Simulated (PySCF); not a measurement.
Run report: C2H7Al, frequency calculation

C2H7Al, computed with RKS PBE0-D4/def2-SVP, density fitting (PySCF 2.14.0).

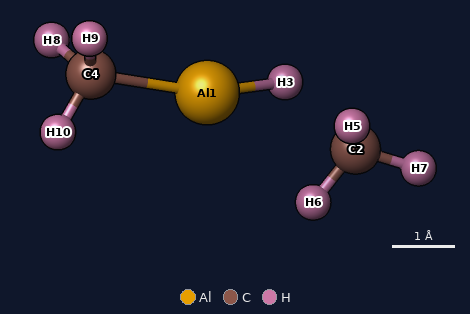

The structure as given in the input (ball-and-stick view, seen at a tilt; atoms are numbered from 1 in the order of the input). Sticks mark near contacts. Bond lengths as drawn: Al–C 2.03 Å, Al–H 1.55 Å and C–H 1.09 to 1.10 Å.

**Input**
```python
import json, numpy as np
from pyscf import gto, scf, dft, mp, cc
EV, BOHR = 27.211386245988, 0.529177210903
mol = gto.M(atom="""
Al -0.405000 -0.090700 0.042600
C 1.024300 1.531000 -1.383100
H -0.527300 0.997900 -1.058400
C -0.974900 -1.515800 1.372200
H 1.237400 1.767900 -0.326400
H 1.403700 0.512900 -1.579100
H 1.525200 2.248000 -2.034900
H -1.996700 -1.881000 1.197700
H -0.958200 -1.161700 2.415000
H -0.328600 -2.408400 1.354200
""", basis="def2-svp", charge=0, spin=0, max_memory=7225, verbose=0)
def mean_field(mol, dm=None):
    mf = dft.RKS(mol, xc="pbe0").density_fit()
    mf.conv_tol = 1e-9; mf.grids.level = 4
    mf.kernel(dm0=dm)
    if not mf.converged: mf = mf.newton().run(mf.mo_coeff, mf.mo_occ)
    assert mf.converged
    return mf
def d4(mol):
    from pyscf.dispersion.dftd4 import DFTD4Dispersion
    real = gto.M(atom=[(mol.atom_pure_symbol(i), mol.atom_coord(i)) for i in range(10)], unit='B', charge=mol.charge, spin=None, basis='def2-svp', verbose=0)
    r = DFTD4Dispersion(real, xc="pbe0", atm=True).get_dispersion(grad=True); return r["energy"], r["gradient"]
def energy_and_gradient(mol, dm=None):
    mf = mean_field(mol, dm); e, g = d4(mol)
    return mf, (mf.e_tot + e) * EV, (mf.nuc_grad_method().kernel()[:10] + g) * EV / BOHR
out = {}
from pyscf.hessian import thermo
mf = mean_field(mol); n = mol.natm; h = mf.Hessian().kernel(); x0 = mol.atom_coords()
for i in range(n):
    for a in range(3):
        g = []
        for s in (1, -1):
            x = x0.copy(); x[i, a] += s * 0.005; g.append(d4(mol.set_geom_(x, unit='B', inplace=False))[1])
        h[i, :, a, :] += (g[0] - g[1]) / 0.01
for i in range(n): h[i, i] -= h[i].sum(0)  # translational sum rule: the analytic Hessian lacks the grid's response
w = thermo.harmonic_analysis(mol, h, imaginary_freq=False)['freq_wavenumber']; r = w[w > 0] * 1.239842e-4; T = [298.15, 498.15, 698.15, 898.15]
print("Vibrations: " + " ".join(f"{a:.2f}" for a in w) + f" cm⁻¹, zero-point energy {r.sum() / 2:.6f} eV")
A = [r.sum() / 2 + 8.617333e-5 * t * np.log(1 - np.exp(-r / 8.617333e-5 / t)).sum() for t in T]
out.update(energy=(mf.e_tot + d4(mol)[0]) * EV, converged=True, hessian=(h.transpose(0, 2, 1, 3).reshape(3 * n, -1) * EV / BOHR**2).round(5).tolist(), temperatures=T, free_energy=A)
out['s2'] = mf.spin_square()[0]; out['nelec'] = mol.nelec
print(f"Total energy {out['energy']:.6f} eV, <S^2> {out['s2']:.4f}")
json.dump(out, open("out.json", "w"), default=float)
```

Machine: 4 threads of AMD EPYC, 31 GiB of memory available, shared host.

Launch command:
```bash
OMP_NUM_THREADS=4 python run.py
```

**The program's output**
```
Vibrations: -1268.47 -419.48 -282.10 -239.34 -202.79 234.04 309.03 336.13 510.36 639.97 894.93 1005.36 1167.23 1336.84 1375.31 1390.36 1396.57 1995.95 2999.99 3056.48 3120.57 3147.59 3168.70 3237.10 cm⁻¹, zero-point energy 1.941749 eV
Total energy -8771.022683 eV, <S^2> 0.0000
```

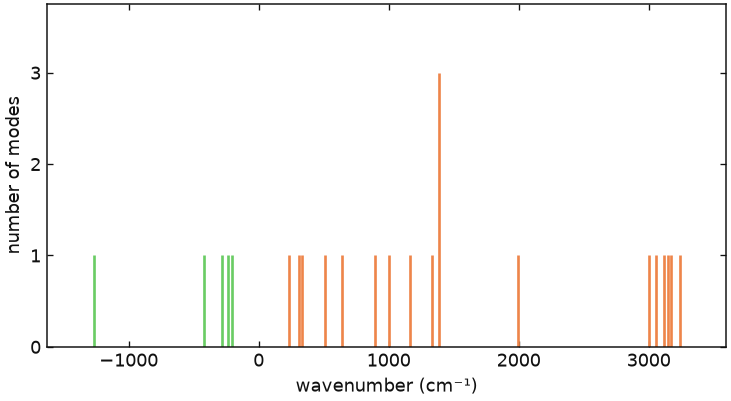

Harmonic vibrational wavenumbers from the force constants; neighbouring modes closer than 20 cm⁻¹ are counted in one stick, and imaginary ones are drawn at negative wavenumbers. 24 modes from 1268i to 3237 cm⁻¹, 5 imaginary beyond 8i (1268i, 419i, 282i, 239i cm⁻¹): not a minimum.

**Results in brief**

| quantity | value |
| --- | --- |
| outcome | converged |
| total energy | −8771.0227 eV |
| wall time | 30 s (CPU time 1.9 min) |
| peak memory | 1.1 GiB |
